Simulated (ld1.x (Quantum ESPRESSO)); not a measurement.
**Re: generating and testing a TM semilocal potential**

Do these settings give a usable potential? It is generated, then checked for transferability, scattering, ghosts and hardness.

Method: ld1.x (Quantum ESPRESSO) 7.5, LDA (PZ), scalar-relativistic.

1 further run of the same task is left out (it didn't finish).

### Step 1. Settings

Typed settings, in words:

| Property | Result |
| --- | --- |
| element | rhenium (Re, Z = 75) |
| type | norm-conserving Troullier–Martins (semilocal form) |
| frozen core | [Xe] 4f14 |
| valence charge | 7 |
| reference configuration | 5d6 6s1 6p0 |
| partial waves | 6s (bound): rc 2.55 bohr; 5d (bound): rc 2.10 bohr; 6p (bound, empty): rc 3.22 bohr |
| local potential | the p channel |
| core correction | not asked for |

The nodes and maxima of the atom's own shells, from an earlier all-electron run, set the scale for the radii.

All-electron outer shells of the reference configuration (LDA (PZ), scalar-relativistic, ld1.x):

```tsv
shell	level (eV)	outermost node (bohr)	outermost maximum (bohr)
5p	-45.22	0.56	1.06
4f	-40.42	–	0.41
6s	-5.55	1.25	2.61
5d	-4.22	0.62	1.45
6p	-1.19	1.50	3.79
```

### Step 2. The generation run

Input file Re.in:

```
 &input
   title='Re', zed=75., rel=1, dft='PZ', iswitch=3,
   config='[Xe] 4f14 5d6 6s1 6p0',
   nld=3, rlderiv=3.50, eminld=-2.0, emaxld=5.0, deld=0.02
 /
 &inputp
   pseudotype=1, tm=.true., lloc=1,
   nlcc=.false.,
   file_pseudopw='Re.pp', file_wfcaegen='ae.wfc', file_wfcncgen='nc.wfc'
 /
3
6S  1  0   1.00   0.00  2.55  2.55  0.0
5D  3  2   6.00   0.00  2.10  2.10  0.0
6P  2  1   0.00   0.00  3.22  3.22  0.0
 &test
   configts(1)='5d6 6s1 6p0'
 /
```

Command:

```console
$ ld1.x < Re.in > Re.out
```

Output in Re.out (without the banner and most projector matrices):

```text
     Program LD1 v.7.5
     --------------------------- All-electron run ----------------------------

     Re
     scalar relativistic calculation

     atomic number is 75.00
     dft =PZ   lsd =0 sic =0 latt =0  beta=0.20 tr2=1.0E-14
     Exchange-correlation= PZ
                           (   1   1   0   0   0   0   0)
     mesh =1275 r(mesh) = 100.23444 a.u. xmin = -7.00 dx = 0.01250
     1 Ry =  13.60569312 eV, c = 137.03599908

     n l     nl                  e(Ry)          e(Ha)          e(eV)
     1 0     1S 1( 2.00)     -5262.9255     -2631.4628    -71605.7499
     2 0     2S 1( 2.00)      -912.4446      -456.2223    -12414.4417
     2 1     2P 1( 6.00)      -796.5211      -398.2605    -10837.2213
     3 0     3S 1( 2.00)      -211.0905      -105.5453     -2872.0332
     3 1     3P 1( 6.00)      -176.9158       -88.4579     -2407.0622
     4 0     4S 1( 2.00)       -43.8755       -21.9377      -596.9560
     4 1     4P 1( 6.00)       -32.6618       -16.3309      -444.3864
     3 2     3D 1(10.00)      -138.1186       -69.0593     -1879.1990
     5 0     5S 1( 2.00)        -6.1283        -3.0641       -83.3798
     5 1     5P 1( 6.00)        -3.3233        -1.6617       -45.2161
     4 2     4D 1(10.00)       -18.5947        -9.2974      -252.9941
     4 3     4F 1(14.00)        -2.9707        -1.4853       -40.4182
     5 2     5D 1( 6.00)        -0.3102        -0.1551        -4.2208
     6 0     6S 1( 1.00)        -0.4077        -0.2038        -5.5466
     6 1     6P 1( 0.00)        -0.0871        -0.0435        -1.1847

     final scf error:  6.5E-15 reached in  31 iterations

     Etot =  -33365.144784 Ry,  -16682.572392 Ha, -453955.920930 eV

     Ekin =   36869.320048 Ry,   18434.660024 Ha,  501632.654226 eV
     Encl =  -82627.527448 Ry,  -41313.763724 Ha,-1124204.781973 eV
     Eh   =   13034.817800 Ry,    6517.408900 Ha,  177347.730907 eV
     Exc  =    -641.755184 Ry,    -320.877592 Ha,   -8731.524090 eV

     normalization and overlap integrals

     s(1S/1S) =  1.000000  <r> =   0.0180  <r2> =    0.0004  r(max) =   0.0112
     s(2S/2S) =  1.000000  <r> =   0.0763  <r2> =    0.0069  r(max) =   0.0644
     s(2P/2P) =  1.000000  <r> =   0.0684  <r2> =    0.0057  r(max) =   0.0527
     s(3S/3S) =  1.000000  <r> =   0.1976  <r2> =    0.0446  r(max) =   0.1818
     s(3P/3P) =  1.000000  <r> =   0.1980  <r2> =    0.0455  r(max) =   0.1795
     s(4S/4S) =  1.000000  <r> =   0.4408  <r2> =    0.2194  r(max) =   0.4148
     s(4P/4P) =  1.000000  <r> =   0.4689  <r2> =    0.2501  r(max) =   0.4306
     s(3D/3D) =  1.000000  <r> =   0.1793  <r2> =    0.0377  r(max) =   0.1470
     s(5S/5S) =  1.000000  <r> =   1.0363  <r2> =    1.2072  r(max) =   0.9347
     s(5P/5P) =  1.000000  <r> =   1.2125  <r2> =    1.6693  r(max) =   1.0592
     s(4D/4D) =  1.000000  <r> =   0.5002  <r2> =    0.2899  r(max) =   0.4415
     s(4F/4F) =  1.000000  <r> =   0.5808  <r2> =    0.4201  r(max) =   0.4148
     s(5D/5D) =  1.000000  <r> =   2.0266  <r2> =    5.0797  r(max) =   1.4478
     s(6S/6S) =  1.000000  <r> =   3.1482  <r2> =   11.3634  r(max) =   2.6052
     s(6P/6P) =  1.000000  <r> =   4.8900  <r2> =   28.2822  r(max) =   3.7906

     ------------------------ End of All-electron run ------------------------

     --------------------- Generating NC pseudopotential ---------------------

      Generating local pot.: lloc=1, matching radius rcloc =   3.2200

      Wfc   6S  rcut= 2.541  Using Troullier-Martins method

      Wfc   5D  rcut= 2.080  Using Troullier-Martins method

     ------------------- End of pseudopotential generation -------------------

     [... the all-electron block is printed once more ...]


     Computing logarithmic derivative in   3.49482
     Computing logarithmic derivative in   3.49482
     Computing the partial wave expansion
     R is outside the sphere for l=    0 j= 0.00
       no projector for channel:   1
     R is outside the sphere for l=    2 j= 0.00

     ---------------------- Testing the pseudopotential ----------------------

     Re
     scalar relativistic calculation

     atomic number is 75.00   valence charge is  7.00
     dft =PZ   lsd =0 sic =0 latt =0  beta=0.20 tr2=1.0E-14
     mesh =1275 r(mesh) = 100.23444 xmin = -7.00 dx = 0.01250

     n l     nl             e AE (Ry)        e PS (Ry)    De AE-PS (Ry)
     3 2     5D   1( 6.00)       -0.31022       -0.31022        0.00000
     1 0     6S   1( 1.00)       -0.40767       -0.40767        0.00000
     2 1     6P   1( 0.00)       -0.08708       -0.08708        0.00000

     eps = 2.0E-15  iter =  4

     Etot =  -33365.144784 Ry,  -16682.572392 Ha, -453955.920930 eV
     Etotps =   -21.445422 Ry,     -10.722711 Ha,    -291.779829 eV

     Ekin =      20.074636 Ry,      10.037318 Ha,     273.129338 eV
     Encl =     -36.943020 Ry,     -18.471510 Ha,    -502.635396 eV
     Ehrt =      20.556187 Ry,      10.278093 Ha,     279.681172 eV
     Ecxc =      -4.519714 Ry,      -2.259857 Ha,     -61.493843 eV
     Epseu=     -20.613511 Ry,     -10.306755 Ha,    -280.461100 eV

     ---------------------- End of pseudopotential test ----------------------
```

Run time: 3.4 s. Hardware: 1 thread, shared host. This counts the later configuration tests of the new file too.

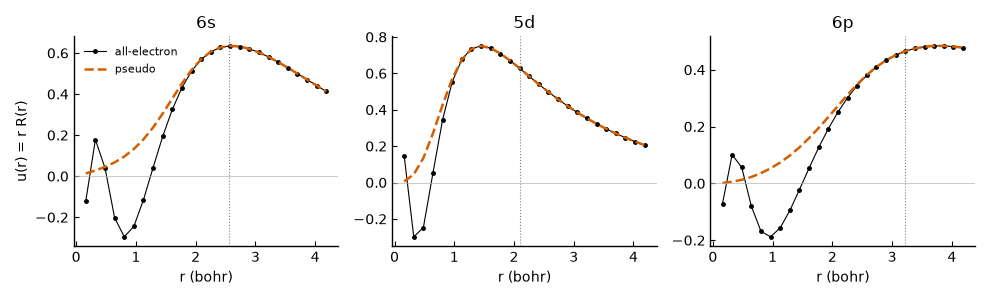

Bound waves of the atom and their pseudo partners (6s, 5d, 6p), with the matching radii dotted. The curves join 26 sampled radii, too few to resolve the innermost nodes.

### Step 3. Configuration tests

Input file Re.test.in:

```
 &input
   title='Re', zed=75., rel=1, dft='PZ', iswitch=2,
   config='[Xe] 4f14 5d6 6s1 6p0'
 /
 &test
   file_pseudo='Re.pp', nconf=10,
   configts(1)='5d6 6s1 6p0',
   configts(2)='5d5 6s2 6p0',
   configts(3)='5d5 6s1 6p0',
   configts(4)='5d5 6s0 6p0',
   configts(5)='5d3 6s0 6p0',
   configts(6)='5d5 6s1 6p1',
   configts(7)='5d4 6s2 6p0',
   configts(8)='5d4 6s0 6p0',
   configts(9)='5d6 6s1 6p0', lsdts(9)=1,
   configts(10)='5d5 6s2 6p0', lsdts(10)=1
 /
```

Command:

```console
$ ld1.x < Re.test.in > Re.test.out
```

Re.test.out, the pseudopotential blocks:

```text
     ---------------------- Testing the pseudopotential ----------------------

     Re
     scalar relativistic calculation

     atomic number is 75.00   valence charge is  7.00
     dft =PZ   lsd =0 sic =0 latt =0  beta=0.20 tr2=1.0E-14
     mesh =1275 r(mesh) = 100.23444 xmin = -7.00 dx = 0.01250

     n l     nl             e AE (Ry)        e PS (Ry)    De AE-PS (Ry)
     3 2     5D   1( 6.00)       -0.31022       -0.31022        0.00000
     1 0     6S   1( 1.00)       -0.40767       -0.40767        0.00000
     2 1     6P   1( 0.00)       -0.08708       -0.08708        0.00000

     eps = 3.1E-16  iter = 10

     Etot =  -33365.144784 Ry,  -16682.572392 Ha, -453955.920930 eV
     Etotps =   -21.445422 Ry,     -10.722711 Ha,    -291.779832 eV

     Ekin =      20.074636 Ry,      10.037318 Ha,     273.129336 eV
     Encl =     -36.943020 Ry,     -18.471510 Ha,    -502.635397 eV
     Ehrt =      20.556187 Ry,      10.278094 Ha,     279.681174 eV
     Ecxc =      -4.519714 Ry,      -2.259857 Ha,     -61.493844 eV
     Epseu=     -20.613511 Ry,     -10.306755 Ha,    -280.461100 eV

     ---------------------- End of pseudopotential test ----------------------

     ---------------------- Testing the pseudopotential ----------------------

     Re
     [...]
     n l     nl             e AE (Ry)        e PS (Ry)    De AE-PS (Ry)
     3 2     5D   1( 5.00)       -0.40955       -0.41178        0.00223
     1 0     6S   1( 2.00)       -0.45293       -0.45197       -0.00096
     2 1     6P   1( 0.00)       -0.10568       -0.10438       -0.00130

     eps = 5.9E-16  iter = 13

     Etot =  -33365.215906 Ry,  -16682.607953 Ha, -453956.888602 eV
     Etotps =   -21.515308 Ry,     -10.757654 Ha,    -292.730672 eV
     dEtot_ae =      -0.071123 Ry
     dEtot_ps =      -0.069885 Ry,   Delta E=      -0.001237 Ry

     [...]
     ---------------------- End of pseudopotential test ----------------------

     ---------------------- Testing the pseudopotential ----------------------

     Re
     [...]
     n l     nl             e AE (Ry)        e PS (Ry)    De AE-PS (Ry)
     3 2     5D   1( 5.00)       -0.97082       -0.97153        0.00072
     1 0     6S   1( 1.00)       -0.95563       -0.95389       -0.00174
     2 1     6P   1( 0.00)       -0.52681       -0.52513       -0.00167

     eps = 4.2E-17  iter =  9

     Etot =  -33364.516480 Ry,  -16682.258240 Ha, -453947.372429 eV
     Etotps =   -20.816908 Ry,     -10.408454 Ha,    -283.228457 eV
     dEtot_ae =       0.628303 Ry
     dEtot_ps =       0.628514 Ry,   Delta E=      -0.000211 Ry

     [...]
     ---------------------- End of pseudopotential test ----------------------

     ---------------------- Testing the pseudopotential ----------------------

     Re
     [...]
     n l     nl             e AE (Ry)        e PS (Ry)    De AE-PS (Ry)
     3 2     5D   1( 5.00)       -1.59690       -1.59480       -0.00210
     1 0     6S   1( 0.00)       -1.50236       -1.49822       -0.00413
     2 1     6P   1( 0.00)       -0.99823       -0.99603       -0.00221

     eps = 8.4E-17  iter =  7

     Etot =  -33363.290564 Ry,  -16681.645282 Ha, -453930.692984 eV
     Etotps =   -19.593337 Ry,      -9.796669 Ha,    -266.580936 eV
     dEtot_ae =       1.854220 Ry
     dEtot_ps =       1.852085 Ry,   Delta E=       0.002135 Ry

     [...]
     ---------------------- End of pseudopotential test ----------------------

     ---------------------- Testing the pseudopotential ----------------------

     Re
     [...]
     n l     nl             e AE (Ry)        e PS (Ry)    De AE-PS (Ry)
     3 2     5D   1( 3.00)       -3.39376       -3.39364       -0.00011
     1 0     6S   1( 0.00)       -2.93301       -2.92127       -0.01174  !
     2 1     6P   1( 0.00)       -2.24380       -2.24111       -0.00270

     eps = 2.4E-17  iter =  7

     Etot =  -33358.356801 Ry,  -16679.178401 Ha, -453863.565725 eV
     Etotps =   -14.659627 Ry,      -7.329813 Ha,    -199.454383 eV
     dEtot_ae =       6.787982 Ry
     dEtot_ps =       6.785795 Ry,   Delta E=       0.002187 Ry

     [...]
     ---------------------- End of pseudopotential test ----------------------

     ---------------------- Testing the pseudopotential ----------------------

     Re
     [...]
     n l     nl             e AE (Ry)        e PS (Ry)    De AE-PS (Ry)
     3 2     5D   1( 5.00)       -0.52217       -0.52519        0.00303
     1 0     6S   1( 1.00)       -0.53684       -0.53590       -0.00094
     2 1     6P   1( 1.00)       -0.16737       -0.16625       -0.00112

     eps = 5.2E-15  iter =  9

     Etot =  -33364.858234 Ry,  -16682.429117 Ha, -453952.022223 eV
     Etotps =   -21.157297 Ry,     -10.578649 Ha,    -287.859691 eV
     dEtot_ae =       0.286550 Ry
     dEtot_ps =       0.288125 Ry,   Delta E=      -0.001575 Ry

     [...]
     ---------------------- End of pseudopotential test ----------------------

     ---------------------- Testing the pseudopotential ----------------------

     Re
     [...]
     n l     nl             e AE (Ry)        e PS (Ry)    De AE-PS (Ry)
     3 2     5D   1( 4.00)       -1.10997       -1.11434        0.00437
     1 0     6S   1( 2.00)       -1.02533       -1.02308       -0.00224
     2 1     6P   1( 0.00)       -0.56959       -0.56603       -0.00356

     eps = 5.3E-15  iter =  7

     Etot =  -33364.467130 Ry,  -16682.233565 Ha, -453946.700985 eV
     Etotps =   -20.763233 Ry,     -10.381617 Ha,    -282.498177 eV
     dEtot_ae =       0.677653 Ry
     dEtot_ps =       0.682189 Ry,   Delta E=      -0.004536 Ry

     [...]
     ---------------------- End of pseudopotential test ----------------------

     ---------------------- Testing the pseudopotential ----------------------

     Re
     [...]
     n l     nl             e AE (Ry)        e PS (Ry)    De AE-PS (Ry)
     3 2     5D   1( 4.00)       -2.45350       -2.45318       -0.00032
     1 0     6S   1( 0.00)       -2.18819       -2.18032       -0.00786  !
     2 1     6P   1( 0.00)       -1.58949       -1.58541       -0.00408

     eps = 2.9E-17  iter =  7

     Etot =  -33361.273408 Ry,  -16680.636704 Ha, -453903.248176 eV
     Etotps =   -17.577120 Ry,      -8.788560 Ha,    -239.148894 eV
     dEtot_ae =       3.871376 Ry
     dEtot_ps =       3.868303 Ry,   Delta E=       0.003073 Ry

     [...]
     ---------------------- End of pseudopotential test ----------------------

     ---------------------- Testing the pseudopotential ----------------------

     Re
     [...]
     n l     nl             e AE (Ry)        e PS (Ry)    De AE-PS (Ry)
     3 2     5D   1( 5.00)       -0.36322       -0.40426        0.04104  !
     1 0     6S   1( 1.00)       -0.45035       -0.45954        0.00918  !
     2 1     6P   1( 0.00)       -0.10748       -0.11074        0.00326
     3 2     5D   2( 1.00)       -0.19935       -0.10839       -0.09096  !
     1 0     6S   2( 0.00)       -0.31833       -0.30596       -0.01237  !
     2 1     6P   2( 0.00)       -0.04448       -0.05092        0.00644  !

     eps = 7.8E-16  iter = 19

     Etot =  -33365.336387 Ry,  -16682.668194 Ha, -453958.527833 eV
     Etotps =   -21.765437 Ry,     -10.882718 Ha,    -296.133850 eV
     dEtot_ae =      -0.191604 Ry
     dEtot_ps =      -0.320014 Ry,   Delta E=       0.128411 Ry

     [...]
     ---------------------- End of pseudopotential test ----------------------

     ---------------------- Testing the pseudopotential ----------------------

     Re
     [...]
     n l     nl             e AE (Ry)        e PS (Ry)    De AE-PS (Ry)
     3 2     5D   1( 5.00)       -0.47424       -0.51385        0.03960  !
     1 0     6S   1( 1.00)       -0.49344       -0.50000        0.00656  !
     2 1     6P   1( 0.00)       -0.12278       -0.12427        0.00149
     3 2     5D   2( 0.00)       -0.28848       -0.10255       -0.18593  !
     1 0     6S   2( 1.00)       -0.38399       -0.34927       -0.03472  !
     2 1     6P   2( 0.00)       -0.08106       -0.07746       -0.00360

     eps = 3.4E-15  iter = 12

     Etot =  -33365.444613 Ry,  -16682.722307 Ha, -453960.000321 eV
     Etotps =   -21.980321 Ry,     -10.990160 Ha,    -299.057498 eV
     dEtot_ae =      -0.299830 Ry
     dEtot_ps =      -0.534899 Ry,   Delta E=       0.235069 Ry

     [...]
     ---------------------- End of pseudopotential test ----------------------
```

Excitation and ionisation energies from 5d6 6s1 6p0, with the error of the potential. Spin-polarised rows fill open shells by Hund's rule and count from the unpolarised reference.

| valence configuration | charge | ΔE all-electron (eV) | error AE − PS (meV) |
| --- | --- | --- | --- |
| 5d5 6s2 6p0 | 0 | -0.968 | -17 |
| 5d5 6s1 6p0 | +1 | 8.548 | -2.9 |
| 5d5 6s0 6p0 | +2 | 25.228 | +29 |
| 5d3 6s0 6p0 | +4 | 92.355 | +30 |
| 5d5 6s1 6p1 | 0 | 3.899 | -21 |
| 5d4 6s2 6p0 | +1 | 9.220 | -62 |
| 5d4 6s0 6p0 | +3 | 52.673 | +42 |
| 5d6 6s1 6p0 (spin-polarised) | 0 | -2.607 | +1747 |
| 5d5 6s2 6p0 (spin-polarised) | 0 | -4.079 | +3198 |

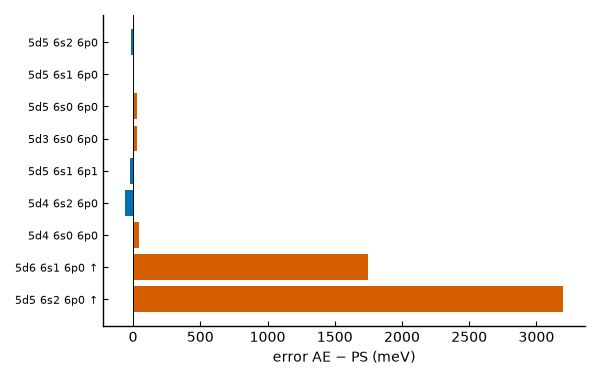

Error of the potential in each test configuration; ↑ marks spin-polarised tests.

### Step 4. Does it scatter like the atom?

Taken from the files of the generation run. The phase is arctan(r·u′/u) with u = r·R, unwrapped, with energies in Ry. A pole is an energy at which the radial function vanishes at the test radius. The pseudo phase is shifted by a multiple of π to meet the all-electron one at the reference energy. Levels narrower than the energy grid can be missing from the poles. The last column is the largest difference on the grid between −1 and +1 Ry.

| channel | radius (bohr) | reference (Ry) | poles AE | poles PS | window around the reference with phases within 0.05 rad (Ry) | largest difference near zero (rad) |
| --- | --- | --- | --- | --- | --- | --- |
| s | 3.50 | -0.41 | 0.30, 4.95 | 0.29, 4.06 | below 1.5 | 0.009 |
| p | 3.50 | -0.09 | 1.28 | 1.20, 4.80 | below 2.0 | 0.011 |
| d | 3.50 | -0.31 | -0.16, 3.07 | -0.16, 3.06 | the whole range | 0.002 |

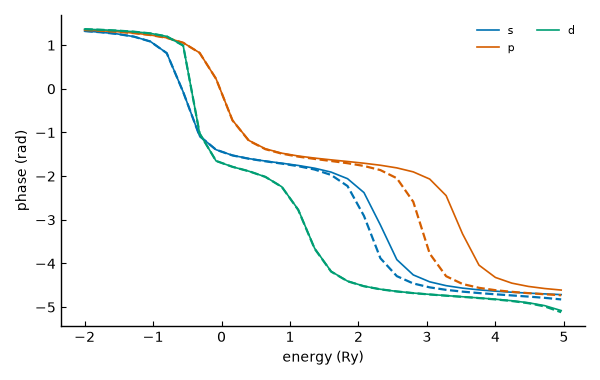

Phases by channel: all-electron solid, pseudo dashed.

### Step 5. Plane-wave convergence, by spherical Bessel functions

This step uses the generator's waves and projectors in a separate script. Basis: spherical Bessel functions vanishing at 20 bohr, q² up to the cutoff; potential fixed at the reference.

All-electron valence levels (Ry): 6s -0.4077, 5d -0.3102, 6p -0.0871. The lowest levels of each channel (Ry) by cutoff; the last column sums, over occupied levels, occupation times the distance from the level at 400 Ry. A positive value at high cutoff is not a bound level.

```csv
cutoff (Ry),s #1,d #1,p #1,Σ f·Δε (mRy)
8,-0.4033,-0.0305,-0.0869,1682.4
10,-0.4039,-0.0885,-0.0869,1334.1
12,-0.4053,-0.1498,-0.0870,964.9
18,-0.4075,-0.2631,-0.0871,282.6
21,-0.4075,-0.2862,-0.0871,144.4
25,-0.4075,-0.2993,-0.0871,65.5
30,-0.4076,-0.3077,-0.0871,15.1
35,-0.4077,-0.3098,-0.0871,2.3
40,-0.4077,-0.3101,-0.0871,0.4
45,-0.4077,-0.3102,-0.0871,0.4
50,-0.4077,-0.3102,-0.0871,0.3
400,-0.4077,-0.3102,-0.0871,0.0
```

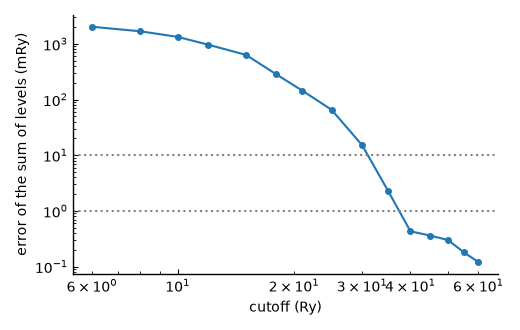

Occupation-weighted error of the valence levels against the cutoff; the dotted lines mark 10 and 1 mRy.

The sum stays within 10 mRy from 35 Ry and within 1 mRy from 40 Ry. The sum leaves out empty levels, which can need more. Ghost test: no level below the all-electron spectrum of its channel (s, d, p tested).

### Step 6. Summary of results

```
                                                quantity                     value
               cutoffs for 10 and 1 mRy, occupied levels           35 Ry and 40 Ry
                                            bound ghosts                none found
         largest test error (AE − PS), unpolarised tests  -62 meV, for 5d4 6s2 6p0
largest phase difference near zero energy, channels read                 0.011 rad
```

In words: The worst unpolarised test, 5d4 6s2 6p0, is off by 62 meV on 9.2 eV; by total energies transferability rates as fair. The spin-polarised tests miss by far more, up to 3198 meV (5d5 6s2 6p0). The potential is soft on the atom at that tolerance: the looser tolerance needs 35 Ry. The slowest occupied level is 5d: taken alone it needs 35 Ry to come within 1 mRy, against 18 Ry for 6s. The Bessel-basis test finds no level below the valence levels. Near zero energy the phases of the channels with partial waves agree within 0.011 rad. All of this concerns the isolated atom, not yet a solid.
